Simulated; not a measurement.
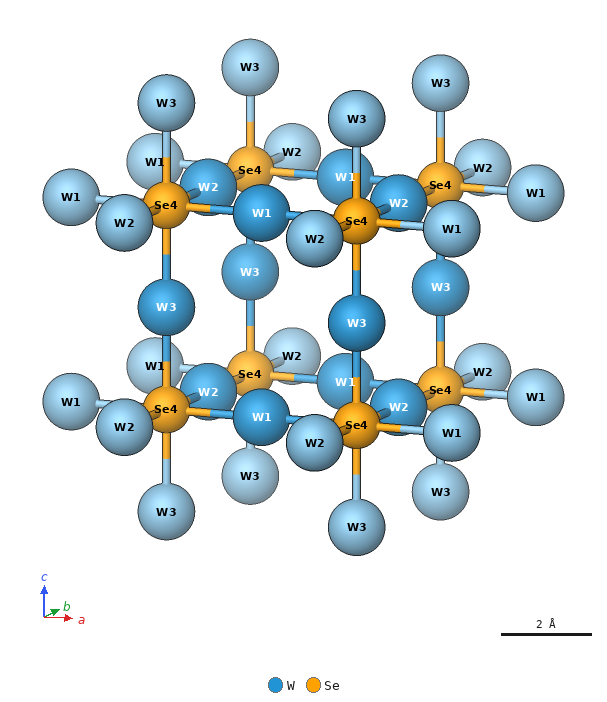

Fig. 1: The structure (ball-and-stick view of the cell of the calculation, seen slightly off an axis; neighbours outside the cell are drawn fainter; atoms are numbered from 1 in the order of the input). Near neighbours in the crystal (not all of them lie inside the picture): W has 2 Se at 2.31 Å; Se has 6 W at 2.31 Å.

# Single-point calculation of W3Se

W3Se (Pm-3m, 4 atoms in the cell), computed with DFT, PBE, plane waves, PAW, no spin polarisation.

The structure was made by swapping elements on the sites of another compound; it need not be a known phase. Some settings of this run were made unusual or wrong on purpose. Figures and captions count atoms from 1; the log counts them from 0 in places.

The input
```yaml
crystal:
  lattice:
    - [4.6242719212, 0.0, 0.0]
    - [0.0, 4.6242719212, 0.0]
    - [0.0, 0.0, 4.6242719212]
  atoms:
    - { symbol: W, position: [0.5, 0.0, 0.0] }
    - { symbol: W, position: [0.0, 0.5, 0.0] }
    - { symbol: W, position: [0.0, 0.0, 0.5] }
    - { symbol: Se, position: [0.0, 0.0, 0.0] }
basis:
  ecutwfc: 420
kpoints:
  mp_grid: { grid: [10, 10, 10] }
hamiltonian:
  xc: pbe
scf:
  occupations: { method: methfessel_paxton, width: 5.0 }
  max_iter: 50
output:
  forces: true
  eigenvalues: true
  stress: true
```

Command:
```bash
dft run input.yaml --threads 1 --pin off --max-ram 2560MiB --backend cpu --events-out ev --progress --plain --runs-dir out
```

The program's output
```
band count auto-derived: 73 (N_el = 58.0; filled up to band 29; 35 by the electrons, moments and atoms)
Engine: dft, x86_64-unknown-linux-gnu
Pseudopotentials: kind: paw
Pseudopotential: W, paw, valence charge 14, recommended cutoff 420 eV (normal), W.paw
Pseudopotential: Se, paw, valence charge 16, recommended cutoff 420 eV (normal), Se.paw
Functional definition: PBE
  parameter kappa = 0.804
  parameter beta = 0.06672455060314922
  exchange = pbe_x(kappa = kappa, mu = beta*pi^2/3)
  correlation = pbe_c(beta = beta)
Crystal: 4 atoms, lattice volume = 98.885 Å³
Basis set: ecut = 420 eV, 1935 PW (Γ), exchange–correlation on 64×64×64 points (8 copies of the dense FFT grid, shifted against one another)
Bands: 73, of which v1, the nominal top of the filled ones, is band 29 counted from 1 (28 counted from 0)
Symmetry: 48 space group operations
Space group: Pm-3m (ITA 221), of the structure as read, at distance tolerance 4.6e-5 Å
k-points: 56 of 1000
Non-local potential: W, projectors of the file, l = 0: 3, l = 1: 2, l = 2: 2, l = 3: 1
Non-local potential: Se, projectors of the file, l = 0: 2, l = 1: 2, l = 2: 3, l = 3: 1
PAW form: soft (Blöchl's): semilocal exchange-correlation on the pseudo side does not see the compensation charge
PAW one-centre angular grid: W, 590 points (default); XC on 64 Gauss nodes
PAW one-centre angular grid: Se, 590 points (default); XC on 64 Gauss nodes
Initial density: superposition of atomic densities (neutral atoms: chi_scale 0, normalization atom), corrected by the library's trained network
Initial wavefunctions: pseudopotential atomic-orbital guess
Functional: x = pbe(κ = 0.804, μ = 0.2195149727645171), c = pbe(β = 0.06672455060314922)
SCF iter   1: F=—  HF=-36617.109301 eV  |F-HF|=—  |Δ(HF+E_count)|=         —  Δρ=2.96e-2  dr2=1.04e0  ethr=1.77e-3  ⟨swp⟩=8.6  Hψ=25516  notcnv=0
preconditioner: auto → LDOS  [metal: Δε(μ)=0.002 eV  Ē_g=18.118 eV  σ=5.000 eV  W_gap=0.00  n_scr=26 (ndim 8)  ℏωp=18.3 eV  f_vac=0.057  D(μ)=4.32/eV (n_scr^D=32)  β→1.0]
SCF iter   2: F=—  HF=-36616.784453 eV  |F-HF|=—  |Δ(HF+E_count)|=   3.25e-1  S|Δr|=    0.00e0  Δρ=8.37e-3  dr2=3.47e-2  ethr=1.77e-3  ⟨swp⟩=2.5  Hψ=6194  notcnv=0
SCF iter   3: F=—  HF=-36616.798719 eV  |F-HF|=—  |Δ(HF+E_count)|=   1.43e-2  S|Δr|=    0.00e0  Δρ=2.73e-3  dr2=1.10e-2  ethr=5.98e-5  ⟨swp⟩=2.0  Hψ=6040  notcnv=0
SCF iter   4: F=—  HF=-36616.795915 eV  |F-HF|=—  |Δ(HF+E_count)|=   2.80e-3  S|Δr|=    0.00e0  Δρ=8.54e-4  dr2=9.38e-4  ethr=1.89e-5  ⟨swp⟩=2.1  Hψ=4999  notcnv=0
SCF iter   5: F=—  HF=-36616.795640 eV  |F-HF|=—  |Δ(HF+E_count)|=   2.75e-4  S|Δr|=    0.00e0  Δρ=1.52e-4  dr2=3.32e-5  ethr=1.62e-6  ⟨swp⟩=2.3  Hψ=6256  notcnv=0
SCF iter   6: F=—  HF=-36616.795549 eV  |F-HF|=—  |Δ(HF+E_count)|=   9.11e-5  S|Δr|=    0.00e0  Δρ=2.56e-5  dr2=6.81e-7  ethr=5.73e-8  ⟨swp⟩=2.0  Hψ=6365  notcnv=0
SCF iter   7: F=-36616.795550 eV  HF=-36616.795550 eV  |F-HF|=8.91e-8  |Δ(HF+E_count)|=   3.34e-7  S|Δr|=    0.00e0  Δρ=8.43e-6  dr2=4.89e-8  ethr=1.72e-10  ⟨swp⟩=9.6  Hψ=18835  notcnv=0
SCF 1 converged in 7 iterations: F = -36616.795550 eV  dr2 = 4.89e-8
  greatest PAW one-centre occupation: 1.000 electrons in one spin orbital (limit 2), on the Se atom at site 3 (counted from 0), in its partial waves of l = 2
```

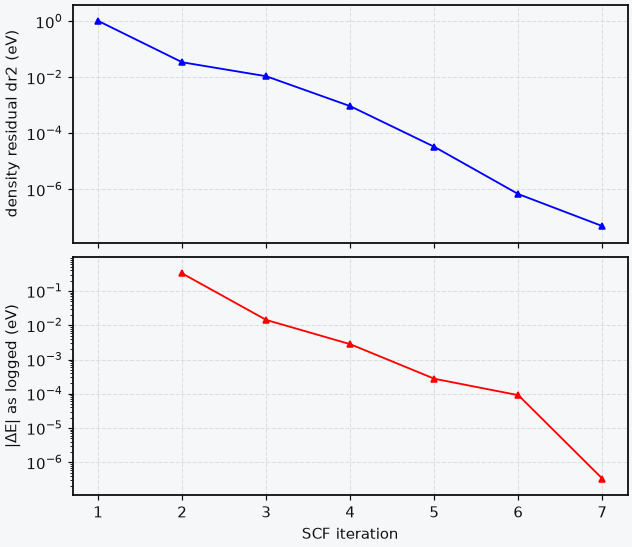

Fig. 2: Convergence of the self-consistent field: density residual dr2 and size of the energy change against the SCF iteration. The residual falls at every step.

```
SCF converged after 7 iterations
Stability not checked: this state was not tested for a lower state beside it, because cold or Methfessel-Paxton smearing, or corrected tetrahedra, fill the levels in a way that the test cannot read (fill_not_monotonic; see scf.lower_state_search)
Free energy (F): -36616.795550 eV
Harris-Foulkes:  -36616.795550 eV  (|F-HF|=8.91e-8)
Internal energy: -36607.497485 eV  (E = F + TS)
E sigma→0 (E₀):  -36614.471034 eV
Entropy (-TS):   -9.298064 eV (-2324.516 meV/atom)
Fermi energy:    12.211729 eV
Step filling:    the computed levels leave a gap of 0.0033 eV = 0.0 smearing widths at the electron count; against every level under it full and every level over it empty, smearing changes F+E_penalty+E_count by -4167.210 meV and its σ→0 estimate by -1842.694 meV
--- Per-component energies (eV) ---
  E_band       = -1019.517491
  E_kinetic    = 1479.619637
  E_local      = -7065.912525  (includes V_loc(G=0)·N_el)
  E_nonlocal   = -580.781468
  E_hartree    = 3058.318459
  E_xc         = -898.969446
  E_vxc        = -806.624305  (∫ρ·V_xc dr)
  E_paw        = -27604.008772  (= ΣΔE_a)
  E_vpaw       = -162.453913  (= ΣTr[D̂ρ^β])
  E_aug_tail   = -0.000797  (compensation charges beyond the density's cutoff)
  E_ewald      = -4995.762574
  E_smearing   = -9.298064  (= −TS)
  E_closure    = 0.000000  (closes the sum)
  Σ components = -36616.795550   (vs F -36616.795550, Δ=0.00e0)
--- Forces (eV/Å), atoms counted from 1 ---
  atom   1  W      0.00000000    -0.00000000    -0.00000000
  atom   2  W      0.00000000     0.00000000     0.00000000
  atom   3  W      0.00000000     0.00000000     0.00000000
  atom   4  Se     0.00000000     0.00000000     0.00000000
  max |Σ_I F_I| component: 4.97e-29 eV/Å
--- Stress (GPa, compression-positive) ---
       15.415041      -0.000000       0.000000
       -0.000000      15.415041      -0.000000
        0.000000      -0.000000      15.415041
  P = ⅓ Tr σ = 15.4150 GPa (154.150 kbar)
--- Band table (eV; the first three rows and the last of 56) ---
  k-point 0: bands = ["-61.7175", "-61.6993", "-61.6993", "-37.5303", "-37.5303", "-37.4814", "-37.4814", "-37.4814", "-26.3727", "-26.3727", "-26.3727", "-25.8984", "-25.8984", "-25.8984", "-25.8967", "-25.8967", "-25.8967", "-5.2543", "7.2730", "7.2730", "7.2730", "7.6112", "8.7494", "8.7494", "8.7494", "9.8924", "9.8924", "11.7456", "11.7456", "12.9802", "12.9802", "12.9802", "14.7543", "14.7543", "14.7543", "14.8631", "17.1718", "17.1718", "17.1718", "17.2626", "17.2626", "18.5033", "21.0263", "21.0263", "21.0263", "21.5632", "23.7616", "25.8341", "25.8341", "25.8341", "26.3842", "26.3842", "28.0693", "28.0693", "28.0693", "30.2875", "30.8439", "30.8439", "30.8439", "33.6222", "33.6222", "33.6222", "33.8368", "33.8368", "33.8368", "35.4759", "35.4759", "35.4759", "38.3223", "38.3223", "38.3223", "39.0773", "39.0773"]
  k-point 1: bands = ["-61.7171", "-61.6996", "-61.6993", "-37.5312", "-37.5303", "-37.4814", "-37.4814", "-37.4814", "-26.3714", "-26.3714", "-26.3694", "-25.9012", "-25.8992", "-25.8992", "-25.8971", "-25.8971", "-25.8968", "-5.1947", "6.7375", "7.1535", "7.1535", "7.7409", "8.7659", "8.9128", "8.9128", "9.9739", "9.9775", "11.7494", "12.0144", "12.9340", "12.9605", "12.9605", "14.6664", "14.6664", "14.7439", "14.7546", "16.4244", "17.1726", "17.3251", "17.3251", "17.9932", "18.5819", "20.9444", "21.0224", "21.0224", "21.8828", "23.8735", "25.7210", "25.7668", "25.7668", "26.3638", "26.7267", "28.0065", "28.0920", "28.0920", "30.3969", "30.3969", "30.4774", "30.9483", "33.7338", "33.7338", "33.8132", "33.8567", "33.9387", "33.9387", "34.7782", "35.2896", "35.2896", "38.2120", "38.7187", "38.7187", "38.8557", "39.2697"]
  k-point 2: bands = ["-61.7159", "-61.7007", "-61.6993", "-37.5337", "-37.5303", "-37.4814", "-37.4814", "-37.4814", "-26.3680", "-26.3680", "-26.3607", "-25.9088", "-25.9022", "-25.9022", "-25.8974", "-25.8974", "-25.8972", "-5.0316", "5.7379", "6.9134", "6.9134", "7.9835", "8.8105", "9.2712", "9.2712", "10.0378", "10.2266", "11.7585", "12.3896", "12.8136", "12.9189", "12.9189", "14.3836", "14.4482", "14.4482", "14.7552", "15.9236", "16.9796", "17.7317", "17.7317", "18.4334", "19.0342", "20.7622", "20.9659", "20.9659", "22.7839", "24.1809", "25.4423", "25.6393", "25.6393", "26.3211", "27.6214", "27.8266", "27.9610", "27.9610", "29.9600", "29.9600", "31.0322", "31.2654", "32.2545", "32.8913", "32.8913", "33.8641", "33.8641", "34.3469", "35.0326", "36.3305", "36.3305", "37.6984", "37.8359", "38.2088", "38.2088", "38.2103"]
  k-point 55: bands = ["-61.7051", "-61.7051", "-61.7051", "-37.5449", "-37.5449", "-37.4817", "-37.4817", "-37.4817", "-26.6284", "-26.1842", "-26.1842", "-25.9949", "-25.9949", "-25.9949", "-25.8288", "-25.8288", "-25.8288", "-2.8928", "3.2087", "3.2087", "3.2087", "9.8984", "10.9591", "10.9591", "10.9591", "11.2215", "11.2215", "11.2215", "12.6079", "12.6079", "12.6079", "13.6108", "13.6108", "14.5472", "14.5472", "14.5472", "15.7212", "15.7212", "15.7212", "19.3817", "19.8704", "21.3136", "21.3136", "21.3136", "22.4834", "22.4834", "23.5823", "23.5823", "23.5823", "26.2563", "26.2563", "26.2563", "28.3943", "28.3943", "28.3943", "30.5103", "30.5103", "31.6017", "32.1786", "32.1786", "32.8694", "32.8694", "32.8694", "34.2726", "34.2726", "34.2726", "36.4088", "36.4088", "36.4088", "38.3245", "38.3245", "38.3245", "38.5155"]
```

Outcome

```tsv
quantity	value
outcome	converged
space group (tolerance 0.01 Å)	Pm-3m (221)
electrons treated	58
free energy	−36616.7955 eV
Fermi energy	12.212 eV
gap on the k-point mesh	none (metallic)
pressure	15.42 GPa
largest force (length of the vector)	under 0.001 eV/Å
hardware	1 thread of Intel Xeon (Sapphire Rapids), 176 GiB of memory available, shared host
wall time	16 s
peak memory	0.59 GiB
```

This input holds a deliberate fault: a smearing of electronvolts (`scf.occupations`). So wide a smearing fills empty bands and washes out gaps and moments. The program still converged, but the numbers can't be taken as results for the intended system.
